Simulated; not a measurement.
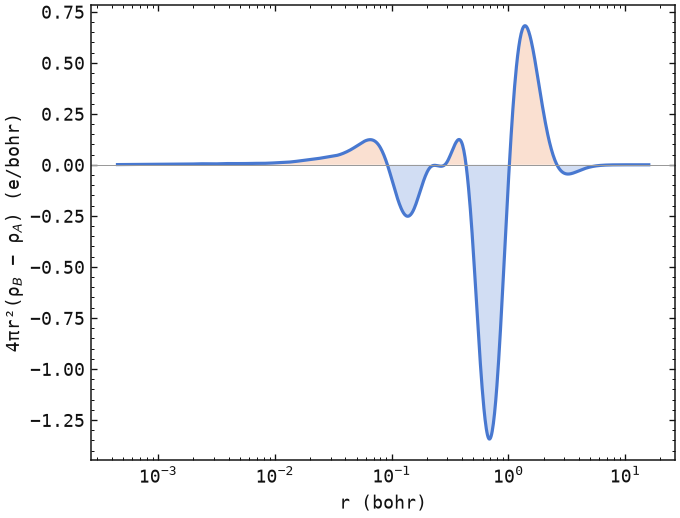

The neutral copernicium atom was computed in two configurations: [Rn] 5f13 6d10 7s2 7p1 (5f5/2: 6, 5f7/2: 7, 7p1/2: 1); [Rn] 5f14 6d9 7s2 7p1 (6d3/2: 4, 6d5/2: 5, 7p1/2: 1). Computed with the in-house radial solver: Dirac Kohn-Sham, LDA (Slater exchange, Perdew-Wang correlation), spin-unpolarised, spherical densities, finite nucleus.

The plot shows the radial density of run B less that of run A; on the logarithmic r axis, areas aren't charges.

Question: Which run is A and which is B? Where does the charge move?

Answer: A is [Rn] 5f14 6d9 7s2 7p1 (6d3/2: 4, 6d5/2: 5, 7p1/2: 1); B is [Rn] 5f13 6d10 7s2 7p1 (5f5/2: 6, 5f7/2: 7, 7p1/2: 1). B holds 0.56 electrons more than A where the difference is positive (most at r = 1.4 bohr) and 0.56 electrons fewer where it is negative (most at r = 0.68 bohr), with no net change. The energy of B less that of A is 65.4 eV.

Cost: two timed runs behind this needed 0.2 s of wall time each, on one thread (processor not recorded).
